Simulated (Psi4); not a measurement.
## Single-point calculation of GaNH$_{2}$BrCl

System: GaNH$_{2}$BrCl, SMILES [NH2][Ga]([Cl])[Br].
Method: PBE/def2-TZVP, RKS (Psi4 1.11).

The geometry comes from this level: PBE0-D4/def2-TZVP.

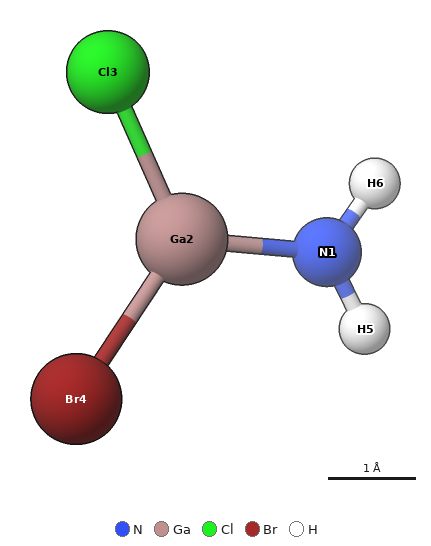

*The structure (ball-and-stick view, seen at a tilt; atoms are numbered from 1 in the order of the input). Sticks mark near contacts.*

Bond lengths as drawn: Br–Ga 2.27 Å, Cl–Ga 2.13 Å, Ga–N 1.79 Å and H–N 1.00 Å.

**Input (job.py)**
```python
import psi4

psi4.set_memory('1600 MB')
psi4.set_num_threads(1)
psi4.core.set_output_file('psi4.out', False)

geom = psi4.geometry("""
N     -0.091300     1.068600    -0.038400
Ga     0.103300    -0.712300     0.000700
Cl     1.986200    -1.560900     0.507600
Br    -1.628200    -2.083300    -0.513200
H     -0.968900     1.519500    -0.227800
H      0.641000     1.704400     0.224800
units angstrom
symmetry c1
""")

psi4.set_options({
    'basis': 'def2-TZVP',
    'scf_type': 'df',
    'soscf': True,
})

result, w = psi4.energy("pbe", return_wfn=True)
print('E =', round(result, 9))
```

Command:
```bash
python job.py
```

**The program's output**
```
=> Loading Basis Set <=

    Name: DEF2-TZVP
    Role: ORBITAL
    Keyword: BASIS

         ---------------------------------------------------------
                                   SCF
                              RKS Reference
                        1 Threads,   1525 MiB Core
         ---------------------------------------------------------

  ==> Geometry <==

    Molecular point group: c1
    Full point group: C1

    Geometry (in Angstrom), charge = 0, multiplicity = 1:

       Center              X                  Y                   Z               Mass
    ------------   -----------------  -----------------  -----------------  -----------------
         N            0.177916095519     2.325324131453     0.078498963547    14.003074004430
         GA           0.372516095519     0.544424131453     0.117598963547    68.925573500000
         CL           2.255416095519    -0.304175868547     0.624498963547    34.968852682000
         BR          -1.358983904481    -0.826575868547    -0.396301036453    78.918337600000
         H           -0.699683904481     2.776224131453    -0.110901036453     1.007825032230
         H            0.910216095519     2.961124131453     0.341698963547     1.007825032230

  Running in c1 symmetry.

  Rotational constants: A =      0.12499  B =      0.04244  C =      0.03168 [cm^-1]
  Rotational constants: A =   3747.13582  B =   1272.32108  C =    949.83501 [MHz]
  Nuclear repulsion =  621.323071718398978

  Charge       = 0
  Multiplicity = 1
  Electrons    = 92
  Nalpha       = 46
  Nbeta        = 46

  ==> Algorithm <==

  SCF Algorithm Type is DF.
  DIIS enabled.
  MOM disabled.
  Fractional occupation disabled.
  Guess Type is SAD.
  Energy threshold   = 1.00e-06
  Density threshold  = 1.00e-06
  Integral threshold = 1.00e-12

  ==> Primary Basis <==

  Basis Set: DEF2-TZVP
    Blend: DEF2-TZVP
    Number of shells: 64
    Number of basis functions: 176
    Number of Cartesian functions: 200
    Spherical Harmonics?: true
    Max angular momentum: 3

  ==> DFT Potential <==

   => LibXC <=

    Version 7.1.2

   => Composite Functional: PBE <=

    PBE GGA Exchange-Correlation Functional

    Deriv               =              1
    GGA                 =           TRUE
    Meta                =          FALSE

    Exchange Hybrid     =          FALSE
    MP2 Hybrid          =          FALSE

   => Exchange Functionals <=

    1.0000     XC_GGA_X_PBE

   => Correlation Functionals <=

    1.0000     XC_GGA_C_PBE

   => LibXC Density Thresholds  <==

    XC_GGA_C_PBE:  1.00E-12
    XC_GGA_X_PBE:  1.00E-15

   => Molecular Quadrature <=

    Radial Scheme          =       TREUTLER
    Pruning Scheme         =           NONE
    Nuclear Scheme         =       TREUTLER

    Blocking Scheme        =         OCTREE
    BS radius alpha        =              1
    Pruning alpha          =              1
    Radial Points          =             75
    Spherical Points       =            302
    Total Points           =         128853
    Total Blocks           =           1059
    Max Points             =            255
    Max Functions          =            162
    Weights Tolerance      =       1.00E-15

   => Loading Basis Set <=

    Name: (DEF2-TZVP AUX)
    Role: JKFIT
    Keyword: DF_BASIS_SCF

  ==> Integral Setup <==

  DFHelper Memory: AOs need 0.178 GiB; user supplied 0.682 GiB.
  SCF_SUBTYPE=INCORE selected. In-core MEM_DF algorithm will be used.
  Using in-core AOs.

  ==> MemDFJK: Density-Fitted J/K Matrices <==

    J tasked:                   Yes
    K tasked:                    No
    wK tasked:                   No
    Memory [MiB]:               698
    Algorithm:                 Core
    Schwarz Cutoff:           1E-12
    Mask sparsity (%):       6.8634
    Fitting Condition:        1E-10

   => Auxiliary Basis Set <=

  Basis Set: (DEF2-TZVP AUX)
    Blend: DEF2-UNIVERSAL-JKFIT
    Number of shells: 195
    Number of basis functions: 773
    Number of Cartesian functions: 1030
    Spherical Harmonics?: true
    Max angular momentum: 5

  Cached 100.0% of DFT collocation blocks in 0.435 [GiB].

  Minimum eigenvalue in the overlap matrix is 3.5738198538E-03.
  Reciprocal condition number of the overlap matrix is 5.8163916954E-04.
    Using symmetric orthogonalization.

  ==> Pre-Iterations <==

  SCF Guess: Superposition of Atomic Densities via on-the-fly atomic UHF (no occupation information).

   -------------------------
    Irrep   Nso     Nmo
   -------------------------
     A        176     176
   -------------------------
    Total     176     176
   -------------------------

  ==> Iterations <==

                           Total Energy        Delta E     RMS |[F,P]|

   @DF-RKS iter SAD: -5009.95387377499628   -5.00995e+03   0.00000e+00
   @DF-RKS iter   1: -5011.51450364299217   -1.56063e+00   2.19746e-02 ADIIS/DIIS
   @DF-RKS iter   2: -4951.47312961798889    6.00414e+01   6.08628e-02 ADIIS/DIIS
   @DF-RKS iter   3: -5013.44540386465906   -6.19723e+01   9.61333e-03 ADIIS/DIIS
   @DF-RKS iter   4: -5013.64935176319341   -2.03948e-01   7.77695e-03 SOKS, nmicro=5
   @DF-RKS iter   5: -5013.59883475003244    5.05170e-02   5.13637e-03 SOKS, nmicro=5
   @DF-RKS iter   6: -5013.86769392918995   -2.68859e-01   3.71214e-03 SOKS, nmicro=5
   @DF-RKS iter   7: -5012.68773961989700    1.17995e+00   4.65126e-03 SOKS, nmicro=5
Did not take a SOSCF step, using normal convergence methods
   @DF-RKS iter   8: -5007.64294269216771    5.04480e+00   1.48756e-02 ADIIS/DIIS
   @DF-RKS iter   9: -5013.77825299492361   -6.13531e+00   7.06779e-03 ADIIS/DIIS
   @DF-RKS iter  10: -5014.39610938110582   -6.17856e-01   9.93209e-04 SOKS, nmicro=5
   @DF-RKS iter  11: -5014.40972767030962   -1.36183e-02   3.37477e-05 SOKS, nmicro=5
   @DF-RKS iter  12: -5014.40975331372010   -2.56434e-05   1.35044e-06 SOKS, nmicro=5
   @DF-RKS iter  13: -5014.40975333650113   -2.27810e-08   4.87397e-08 SOKS, nmicro=conv
  Energy and wave function converged.

  ==> Post-Iterations <==

   Electrons on quadrature grid:
      Ntotal   =   92.0000194343 ; deviation = 1.943e-05

    Orbital Energies [Eh]
    ---------------------

    Doubly Occupied:

       1A   -481.011749     2A   -370.973083     3A   -100.653363
       4A    -61.816993     5A    -55.730257     6A    -55.727938
       7A    -55.727638     8A    -45.368685     9A    -40.213261
      10A    -40.210387    11A    -40.208811    12A    -13.990366
      13A     -9.167994    14A     -8.412180    15A     -6.988503
      16A     -6.982837    17A     -6.982052    18A     -6.286849
      19A     -6.279723    20A     -6.278835    21A     -5.307749
      22A     -3.638542    23A     -3.632669    24A     -3.628625
      25A     -2.489395    26A     -2.487481    27A     -2.486854
      28A     -2.481617    29A     -2.481579    30A     -0.806569
      31A     -0.786774    32A     -0.777171    33A     -0.770761
      34A     -0.767806    35A     -0.745671    36A     -0.723612
      37A     -0.697748    38A     -0.459632    39A     -0.439205
      40A     -0.354332    41A     -0.329329    42A     -0.300926
      43A     -0.285081    44A     -0.275721    45A     -0.268060
      46A     -0.242934

    Virtual:

      47A     -0.075985    48A     -0.050002    49A      0.007929
      50A      0.038410    51A      0.062875    52A      0.082711
      53A      0.100486    54A      0.146180    55A      0.148392
      56A      0.157734    57A      0.161901    58A      0.167260
      59A      0.192913    60A      0.195524    61A      0.245440
      62A      0.248512    63A      0.251378    64A      0.273908
      65A      0.303602    66A      0.313033    67A      0.326123
      68A      0.327287    69A      0.354156    70A      0.390344
      71A      0.396410    72A      0.411230    73A      0.426688
      74A      0.437677    75A      0.465840    76A      0.472043
      77A      0.497629    78A      0.500333    79A      0.505828
      80A      0.542687    81A      0.572766    82A      0.661116
      83A      0.740686    84A      0.753063    85A      0.771336
      86A      0.826299    87A      0.857390    88A      0.862838
      89A      0.887198    90A      0.897777    91A      0.904042
      92A      0.935539    93A      0.963227    94A      1.003027
      95A      1.039102    96A      1.072080    97A      1.103573
      98A      1.157869    99A      1.235285   100A      1.292588
     101A      1.302495   102A      1.343384   103A      1.345715
     104A      1.391103   105A      1.422427   106A      1.456764
     107A      1.457654   108A      1.471409   109A      1.511974
     110A      1.515450   111A      1.544767   112A      1.553725
     113A      1.568388   114A      1.570041   115A      1.634445
     116A      1.691815   117A      1.714325   118A      1.742918
     119A      1.771209   120A      1.775803   121A      1.798328
     122A      1.835824   123A      1.849709   124A      1.877143
     125A      1.903029   126A      1.942980   127A      2.005818
     128A      2.007054   129A      2.054160   130A      2.090352
     131A      2.093131   132A      2.111205   133A      2.125251
     134A      2.152739   135A      2.170792   136A      2.192184
     137A      2.246679   138A      2.277022   139A      2.283622
     140A      2.291200   141A      2.410954   142A      2.415724
     143A      2.455889   144A      2.564053   145A      2.634283
     146A      2.676586   147A      2.787832   148A      3.105203
     149A      3.119181   150A      3.211306   151A      3.754409
     152A      3.883884   153A      3.903666   154A      3.907734
     155A      3.964124   156A      4.027627   157A      4.078189
     158A      4.124716   159A      4.160827   160A      4.165686
     161A      4.308988   162A      4.380916   163A      4.492464
     164A      4.648667   165A      4.676302   166A      4.871373
     167A      4.946119   168A      5.169068   169A      5.408458
     170A      5.613119   171A      7.291779   172A     10.537370
     173A     10.561874   174A     10.862954   175A     24.718048
     176A     31.430925

    Final Occupation by Irrep:
              A
    DOCC [    46 ]
    NA   [    46 ]
    NB   [    46 ]

  @DF-RKS Final Energy: -5014.40975333650113

   => Energetics <=

    Nuclear Repulsion Energy =            621.3230717183989782
    One-Electron Energy =               -8217.0411720468764543
    Two-Electron Energy =                2782.7259943857015969
    DFT Exchange-Correlation Energy =    -201.4176473937251615
    Empirical Dispersion Energy =           0.0000000000000000
    VV10 Nonlocal Energy =                  0.0000000000000000
    Total Energy =                      -5014.4097533365011259

Computation Completed

Properties will be evaluated at   0.000000,   0.000000,   0.000000 [a0]

Properties computed using the SCF density matrix

 Multipole Moments:

 ------------------------------------------------------------------------------------
     Multipole            Electronic (a.u.)      Nuclear  (a.u.)        Total (a.u.)
 ------------------------------------------------------------------------------------

 L = 1.  Multiply by 2.5417464519 to convert [e a0] to [Debye]
 Dipole X            :         -7.3323956            7.1461520           -0.1862436
 Dipole Y            :         -8.0705908            9.0529599            0.9823691
 Dipole Z            :         -2.1956497            2.2143899            0.0187402
 Magnitude           :                                                    1.0000435

 ------------------------------------------------------------------------------------

	total time  =         57 seconds =       0.95 minutes
```

**Standard output**
```
E = -5014.409753337
```

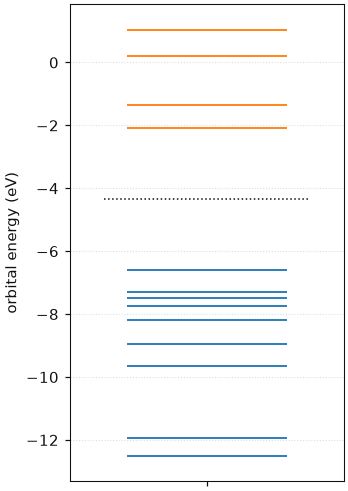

*Orbital energies near the frontier; the dotted line parts filled from empty levels, and levels within 0.02 eV of each other stand side by side.*

Highest filled −6.61 eV, lowest empty −2.07 eV, 4.54 eV apart.

**Results in brief**

| quantity | value |
| --- | --- |
| outcome | converged |
| total energy | −5014.409753 hartree |
| basis functions | 176 |
| HOMO | −6.61 eV |
| LUMO | −2.07 eV |
| dipole moment | 2.54 D |
| hardware | 1 thread of Intel Xeon @ 2.50GHz (Skylake/Cascade Lake), 12 GiB of memory available, shared host |
| wall time | 58 s |
| peak memory | 0.92 GiB |
